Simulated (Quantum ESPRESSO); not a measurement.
# MoS₂: electron bands

A single layer of MoS₂ with a hexagonal cell, 3.1 Å from its lowest to its highest nuclei; a = 3.185 Å in the plane. The plot shows bands computed with PBE and spin–orbit coupling in Quantum ESPRESSO (a plane-wave cutoff of 980 eV). Dots are the computed points. Zero is the top of the valence band.

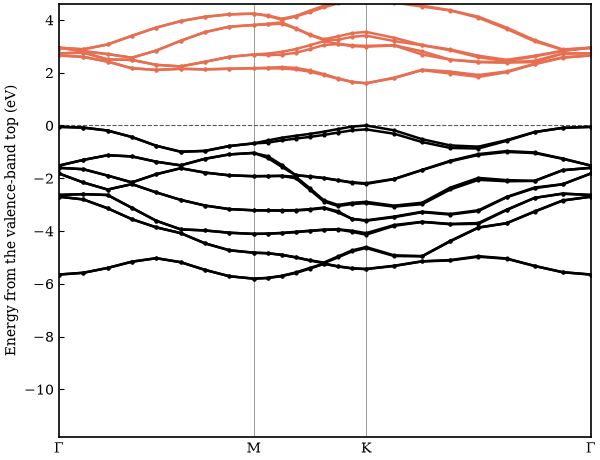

## Read from the plot

1. Where on the path does the valence band peak?
2. Where is the bottom of the conduction band?
3. Is the gap on this path direct, and how large is it?

## Answers

1. At K.
2. At K.
3. Direct, 1.60 eV.

Gaps from PBE tend to fall short of measured ones, often by a third or more.

Measured cost of this study's runs, whether or not they are used above (Quantum ESPRESSO's pw.x, PBE, spin-orbit, MoS2, 3 atoms, cutoff 72 Ry), all on 16 MPI ranks of AMD EPYC 7R43 (Zen 3), shared host:

| run | k-mesh | wall time |
| --- | --- | --- |
| SCF | 12×12×1 | 33 s |
| bands at fixed density | – | 17 s |

Each time is that of one step. Some steps read the files of earlier runs, which need not all be listed here.

[This study's Quantum ESPRESSO runs used version 7.5.]
